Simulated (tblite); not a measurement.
C₄H₈FSSi₂: geometry relaxation (part 4 of 4)

The same run, continued: C₄H₈FSSi₂, multiplicity 2; GFN2-xTB geometry optimisation, gas phase (tblite 0.8.0). It belongs to a series of runs on one base structure; here: H removed from Si.

Geometry of the input (Å):
```
C  -3.0303  0.0033  0.0620
C  -1.7183  -0.0633  0.0654
C  -0.6023  0.9390  -0.0680
C  0.0319  0.2797  1.1063
S  1.7539  0.5831  1.4486
Si 3.1197  -0.1682  -0.0055
Si -0.3847  -1.3322  0.2514
F  -0.6845  -2.5163  1.4038
H  -3.4912  0.9887  -0.0821
H  -3.6788  -0.8505  0.1980
H  -0.1322  0.7558  -1.0584
H  -0.9642  1.9766  0.0607
H  -0.5721  0.3408  2.0622
H  4.0337  0.9243  -0.3950
H  2.3725  -0.6400  -1.1657
H  3.9391  -1.2119  0.6399
```

Trajectory as extended XYZ, continued
```
16
Properties=species:S:1:pos:R:3:forces:R:3 step=103 energy=-654.52373
C    -2.4464   -0.3354   -0.7360   -0.0130   0.0040  -0.0130
C    -1.4038   -0.2232    0.0651    0.0230   0.0040  -0.0060
C    -0.7081    1.0218    0.5564    0.0100  -0.0010   0.0020
C     0.3344    0.4272    1.5187   -0.0080  -0.0270   0.0190
S     2.0333    0.9906    1.2506   -0.0010   0.0000   0.0050
Si    2.5954   -0.2402   -0.4136   -0.0150  -0.0050  -0.0060
Si   -0.2209   -1.3705    1.0086   -0.0070   0.0080  -0.0200
F    -1.0398   -2.0413    2.2625   -0.0020   0.0110   0.0210
H    -2.9672    0.5305   -1.1189    0.0010  -0.0120  -0.0100
H    -2.8328   -1.2958   -1.0339   -0.0030   0.0190   0.0150
H    -0.2361    1.5667   -0.2639    0.0070  -0.0080   0.0060
H    -1.3934    1.7012    1.0656    0.0100  -0.0290   0.0010
H     0.1185    0.6568    2.5617   -0.0030   0.0170   0.0020
H     3.8489    0.3594   -0.8480    0.0040   0.0300   0.0000
H     1.5557   -0.1347   -1.4327    0.0180  -0.0260  -0.0060
H     2.7545   -1.6041    0.0815   -0.0200   0.0140  -0.0090
16
Properties=species:S:1:pos:R:3:forces:R:3 step=105 energy=-654.52428
C    -2.4461   -0.3348   -0.7361    0.0080  -0.0040  -0.0090
C    -1.4043   -0.2243    0.0667    0.0090  -0.0160  -0.0290
C    -0.7048    1.0188    0.5560    0.0040  -0.0160  -0.0030
C     0.3330    0.4219    1.5216    0.0290   0.0100   0.0040
S     2.0330    0.9876    1.2561   -0.0130  -0.0170  -0.0080
Si    2.5935   -0.2346   -0.4149   -0.0230  -0.0330  -0.0070
Si   -0.2246   -1.3749    1.0109   -0.0110   0.0250   0.0040
F    -1.0420   -2.0360    2.2712   -0.0020   0.0060   0.0110
H    -2.9622    0.5307   -1.1243   -0.0080   0.0090  -0.0080
H    -2.8359   -1.2940   -1.0331    0.0000   0.0090   0.0180
H    -0.2289    1.5600   -0.2645    0.0080  -0.0080   0.0040
H    -1.3905    1.7009    1.0596    0.0070  -0.0130   0.0210
H     0.1185    0.6564    2.5636   -0.0200   0.0010   0.0060
H     3.8465    0.3645   -0.8491    0.0110   0.0380  -0.0020
H     1.5538   -0.1325   -1.4355    0.0240  -0.0170   0.0090
H     2.7534   -1.6009    0.0754   -0.0230   0.0230  -0.0110
16
Properties=species:S:1:pos:R:3:forces:R:3 step=108 energy=-654.52527
C    -2.4376   -0.3367   -0.7412    0.0150   0.0000  -0.0050
C    -1.3992   -0.2279    0.0664   -0.0090  -0.0080  -0.0190
C    -0.6948    1.0125    0.5550   -0.0040  -0.0090  -0.0130
C     0.3337    0.4149    1.5304   -0.0010   0.0340  -0.0090
S     2.0358    0.9725    1.2686   -0.0050  -0.0120  -0.0050
Si    2.5844   -0.2271   -0.4224    0.0140   0.0060   0.0070
Si   -0.2333   -1.3804    1.0248    0.0010   0.0130   0.0400
F    -1.0505   -2.0261    2.2945   -0.0020   0.0130  -0.0160
H    -2.9479    0.5269   -1.1415    0.0070   0.0160   0.0060
H    -2.8320   -1.2955   -1.0316   -0.0050  -0.0140   0.0090
H    -0.2088    1.5468   -0.2639   -0.0050   0.0020  -0.0010
H    -1.3809    1.7000    1.0512    0.0150  -0.0100   0.0140
H     0.1128    0.6629    2.5682   -0.0060  -0.0270   0.0080
H     3.8353    0.3839   -0.8515   -0.0220   0.0090   0.0000
H     1.5385   -0.1194   -1.4338    0.0100  -0.0020  -0.0160
H     2.7369   -1.5984    0.0502   -0.0030  -0.0110   0.0000
16
Properties=species:S:1:pos:R:3:forces:R:3 step=111 energy=-654.52574
C    -2.4317   -0.3392   -0.7452    0.0010  -0.0020   0.0010
C    -1.3954   -0.2316    0.0651    0.0020   0.0070   0.0130
C    -0.6925    1.0096    0.5550   -0.0010   0.0090  -0.0020
C     0.3349    0.4156    1.5330   -0.0150  -0.0130  -0.0010
S     2.0364    0.9698    1.2702    0.0040   0.0050   0.0110
Si    2.5810   -0.2237   -0.4254    0.0030  -0.0020   0.0010
Si   -0.2335   -1.3804    1.0338   -0.0010  -0.0010   0.0010
F    -1.0597   -2.0175    2.3009   -0.0080   0.0060   0.0020
H    -2.9372    0.5268   -1.1477    0.0080  -0.0010   0.0050
H    -2.8311   -1.2975   -1.0316    0.0060   0.0020   0.0020
H    -0.2054    1.5441   -0.2630   -0.0090   0.0090  -0.0020
H    -1.3769    1.6968    1.0542    0.0000  -0.0140  -0.0110
H     0.1107    0.6600    2.5712    0.0090  -0.0020  -0.0050
H     3.8304    0.3911   -0.8521   -0.0150   0.0070  -0.0050
H     1.5337   -0.1175   -1.4354    0.0080   0.0080  -0.0180
H     2.7286   -1.5973    0.0405    0.0070  -0.0180   0.0070
16
Properties=species:S:1:pos:R:3:forces:R:3 step=113 energy=-654.52586
C    -2.4326   -0.3389   -0.7449    0.0090  -0.0020   0.0100
C    -1.3960   -0.2325    0.0653   -0.0020   0.0000   0.0000
C    -0.6917    1.0081    0.5543   -0.0010   0.0010   0.0020
C     0.3345    0.4139    1.5329    0.0090  -0.0070  -0.0010
S     2.0358    0.9704    1.2706    0.0010  -0.0060   0.0050
Si    2.5826   -0.2222   -0.4254   -0.0080  -0.0150   0.0000
Si   -0.2348   -1.3815    1.0350   -0.0040  -0.0080  -0.0090
F    -1.0647   -2.0133    2.3022   -0.0070   0.0020   0.0070
H    -2.9365    0.5282   -1.1468    0.0050  -0.0020   0.0030
H    -2.8339   -1.2967   -1.0306    0.0080   0.0050   0.0010
H    -0.2044    1.5423   -0.2637   -0.0070   0.0080  -0.0020
H    -1.3757    1.6950    1.0530   -0.0130   0.0040  -0.0010
H     0.1117    0.6561    2.5718    0.0000   0.0080  -0.0060
H     3.8301    0.3949   -0.8531   -0.0090   0.0070  -0.0040
H     1.5366   -0.1185   -1.4381    0.0130   0.0080  -0.0050
H     2.7314   -1.5964    0.0410    0.0060  -0.0030   0.0020
16
Properties=species:S:1:pos:R:3:forces:R:3 step=116 energy=-654.52608
C    -2.4284   -0.3400   -0.7469    0.0100   0.0050   0.0120
C    -1.3942   -0.2335    0.0665   -0.0100  -0.0030  -0.0150
C    -0.6906    1.0072    0.5558    0.0000  -0.0100  -0.0010
C     0.3350    0.4118    1.5349    0.0090   0.0150  -0.0020
S     2.0369    0.9662    1.2727   -0.0020  -0.0170  -0.0090
Si    2.5799   -0.2237   -0.4275   -0.0010   0.0040   0.0020
Si   -0.2375   -1.3833    1.0400   -0.0030  -0.0050   0.0010
F    -1.0701   -2.0069    2.3099   -0.0030   0.0020  -0.0030
H    -2.9306    0.5270   -1.1514    0.0070  -0.0010   0.0030
H    -2.8297   -1.2974   -1.0330    0.0060  -0.0020   0.0010
H    -0.2034    1.5433   -0.2611   -0.0050   0.0010  -0.0020
H    -1.3770    1.6927    1.0533   -0.0060   0.0050   0.0090
H     0.1130    0.6571    2.5730   -0.0050   0.0040   0.0040
H     3.8238    0.4005   -0.8568   -0.0050  -0.0070   0.0020
H     1.5372   -0.1129   -1.4429    0.0040  -0.0010   0.0030
H     2.7282   -1.5991    0.0369    0.0050   0.0090  -0.0050
16
Properties=species:S:1:pos:R:3:forces:R:3 step=118 energy=-654.52617
C    -2.4229   -0.3419   -0.7499    0.0030   0.0030   0.0050
C    -1.3919   -0.2344    0.0671   -0.0050   0.0030  -0.0030
C    -0.6914    1.0076    0.5584    0.0000  -0.0020  -0.0020
C     0.3357    0.4133    1.5368   -0.0050   0.0030   0.0020
S     2.0378    0.9640    1.2723   -0.0010  -0.0050  -0.0030
Si    2.5758   -0.2252   -0.4294    0.0010   0.0080  -0.0010
Si   -0.2366   -1.3828    1.0442   -0.0070   0.0000   0.0010
F    -1.0711   -2.0032    2.3145   -0.0040   0.0020  -0.0030
H    -2.9229    0.5251   -1.1570    0.0020   0.0000   0.0020
H    -2.8239   -1.2993   -1.0369    0.0110   0.0000   0.0020
H    -0.2060    1.5468   -0.2577   -0.0050  -0.0020   0.0010
H    -1.3794    1.6910    1.0578    0.0020  -0.0100  -0.0010
H     0.1138    0.6595    2.5748    0.0020   0.0050   0.0030
H     3.8192    0.3996   -0.8584    0.0040  -0.0080   0.0000
H     1.5347   -0.1095   -1.4454   -0.0040  -0.0030   0.0020
H     2.7216   -1.6014    0.0325    0.0070   0.0050  -0.0040
16
Properties=species:S:1:pos:R:3:forces:R:3 step=121 energy=-654.52628
C    -2.4152   -0.3444   -0.7543    0.0070  -0.0050  -0.0050
C    -1.3890   -0.2358    0.0684   -0.0030   0.0050   0.0060
C    -0.6929    1.0074    0.5629   -0.0030   0.0090   0.0000
C     0.3361    0.4156    1.5405   -0.0060  -0.0170   0.0020
S     2.0386    0.9623    1.2701   -0.0060   0.0100   0.0120
Si    2.5705   -0.2251   -0.4335   -0.0010  -0.0070  -0.0060
Si   -0.2361   -1.3821    1.0508   -0.0090   0.0040   0.0020
F    -1.0753   -1.9966    2.3209   -0.0040   0.0000   0.0000
H    -2.9115    0.5223   -1.1659   -0.0070   0.0050   0.0020
H    -2.8135   -1.3022   -1.0442    0.0110   0.0050   0.0040
H    -0.2109    1.5512   -0.2523   -0.0020  -0.0020   0.0060
H    -1.3831    1.6865    1.0656    0.0020  -0.0140  -0.0100
H     0.1163    0.6630    2.5789    0.0100   0.0070  -0.0090
H     3.8162    0.3948   -0.8613    0.0090   0.0000  -0.0050
H     1.5282   -0.1054   -1.4477   -0.0030  -0.0020   0.0000
H     2.7139   -1.6028    0.0247    0.0050   0.0040  -0.0030
16
Properties=species:S:1:pos:R:3:forces:R:3 step=123 energy=-654.52645
C    -2.4033   -0.3477   -0.7615    0.0220  -0.0040  -0.0070
C    -1.3848   -0.2376    0.0707   -0.0110  -0.0010  -0.0030
C    -0.6941    1.0063    0.5703   -0.0090   0.0080   0.0010
C     0.3370    0.4161    1.5466    0.0020  -0.0170  -0.0020
S     2.0397    0.9590    1.2671   -0.0100   0.0110   0.0190
Si    2.5639   -0.2246   -0.4412   -0.0020  -0.0140  -0.0050
Si   -0.2393   -1.3824    1.0627   -0.0050   0.0060   0.0100
F    -1.0887   -1.9828    2.3331    0.0010  -0.0010  -0.0030
H    -2.8964    0.5180   -1.1788   -0.0090   0.0050   0.0030
H    -2.7954   -1.3065   -1.0559    0.0020   0.0020   0.0060
H    -0.2165    1.5573   -0.2425    0.0030   0.0000   0.0080
H    -1.3890    1.6772    1.0767   -0.0010  -0.0010  -0.0050
H     0.1224    0.6686    2.5851    0.0120   0.0020  -0.0150
H     3.8122    0.3907   -0.8684    0.0030   0.0020  -0.0070
H     1.5192   -0.0981   -1.4524    0.0010  -0.0040   0.0040
H     2.7053   -1.6045    0.0119    0.0010   0.0070  -0.0040
16
Properties=species:S:1:pos:R:3:forces:R:3 step=126 energy=-654.52656
C    -2.3957   -0.3496   -0.7669    0.0080   0.0030   0.0020
C    -1.3824   -0.2382    0.0712   -0.0050  -0.0010  -0.0040
C    -0.6951    1.0058    0.5747   -0.0010  -0.0020   0.0000
C     0.3378    0.4153    1.5494   -0.0010   0.0020  -0.0020
S     2.0401    0.9575    1.2659   -0.0010  -0.0020   0.0000
Si    2.5608   -0.2251   -0.4454    0.0010   0.0030   0.0020
Si   -0.2421   -1.3826    1.0700    0.0010   0.0010   0.0020
F    -1.0978   -1.9749    2.3398    0.0010  -0.0010  -0.0020
H    -2.8904    0.5151   -1.1848    0.0010   0.0000   0.0000
H    -2.7849   -1.3092   -1.0621   -0.0010  -0.0020   0.0000
H    -0.2186    1.5617   -0.2351    0.0010   0.0020   0.0000
H    -1.3930    1.6719    1.0830   -0.0020   0.0050   0.0020
H     0.1280    0.6721    2.5873    0.0000  -0.0030   0.0010
H     3.8097    0.3893   -0.8734   -0.0040  -0.0010  -0.0040
H     1.5149   -0.0945   -1.4548    0.0010  -0.0050   0.0040
H     2.7010   -1.6057    0.0048   -0.0010   0.0020  -0.0010
```

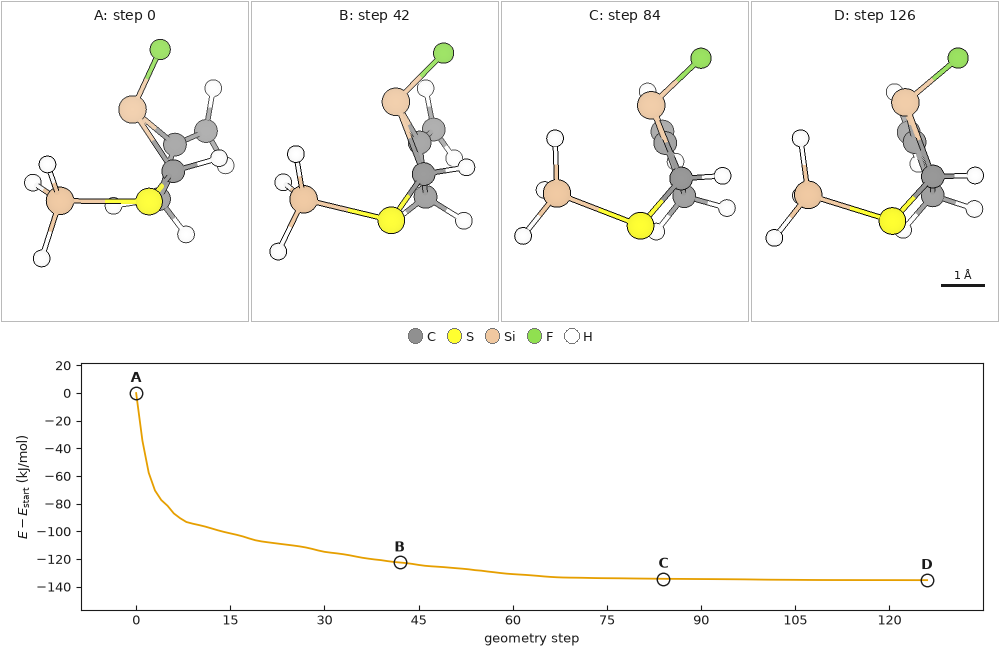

Fig. 1: Frames of the relaxation (ball-and-stick view, seen at a tilt) above the curves, on which the letters mark them (steps are counted from 0).

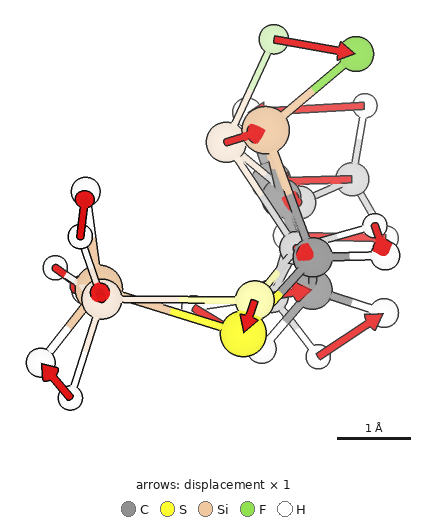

Fig. 2: Start (faint) and end (solid) with the displacements as red arrows, at true length (ball-and-stick view, seen at a tilt). The two geometries are laid on each other by the best rigid fit. After 126 geometry steps the energy has fallen by 135.2 kJ/mol. Largest force component: 3.1 eV/Å at the start, 0.008 eV/Å at the end. The atom that moves furthest after the best rigid fit is H10 (1.63 Å). By element the largest moves are H 1.63 Å, F 1.17 Å, C 1.12 Å, Si 0.83 Å, S 0.49 Å. Among the contacts that change: C4–Si7 1.872 → 1.949 Å, C3–C4 1.489 → 1.538 Å, C2–Si7 1.850 → 1.899 Å, C4–H13 1.132 → 1.090 Å. Among the angles that change: C4–S5–Si6 115.4° → 100.9°, C2–C3–C4 87.2° → 101.6°, C2–Si7–C4 67.4° → 75.7°. (Atoms are counted from 1 in the order of the input.)

The GFN2-xTB geometry optimisation behind this (16 atoms in its input) took 2 s on one thread of Arm Neoverse N1, with a peak memory of 0.18 GiB. The host was shared with other jobs.
